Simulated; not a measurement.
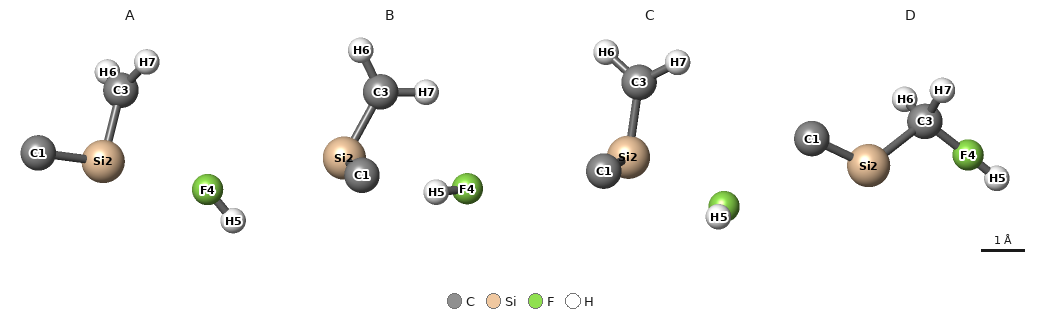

4 geometries from one relaxation of C2H3FSi, in shuffled order. Style: ball-and-stick. Shown at a tilt.



Theory: RKS PBE-D4/def2-SVP. (force threshold 0.03 eV/Å; at most 250 steps)

### Order the frames from highest to lowest energy.

D, A, C, B. They are steps 0, 14, 30, 45, at +4.033 eV, +0.399 eV, +0.178 eV relative to the last. C1 moves most after the best rigid fit: 1.87 Å. By element the largest moves are C 1.87 Å, H 1.70 Å, Si 1.07 Å, F 1.04 Å. Near-neighbour distances that change, for instance: C3–F4 1.377 → 3.073 Å, Si2–C3 1.914 → 1.782 Å, C1–Si2 1.636 → 1.757 Å, F4–H5 0.910 → 0.963 Å. Bonds break: C3–F4 (1.38 → 3.07 Å). Among the angles between lasting bonds that change: C1–Si2–C3 123.8° → 98.7°, Si2–C3–H6 108.7° → 124.1°, Si2–C3–H7 108.7° → 118.2°. After 42 accepted moves (45 points after the start) the energy has fallen by 4.033 eV. Largest force component: 6.4 eV/Å at the start, 0.014 eV/Å at the end. The line search rejected the trial steps at points 5, 20, 24 of the run, counted from 0. Cost: 52 s on 2 threads of Arm Neoverse V1, with other jobs on the host.
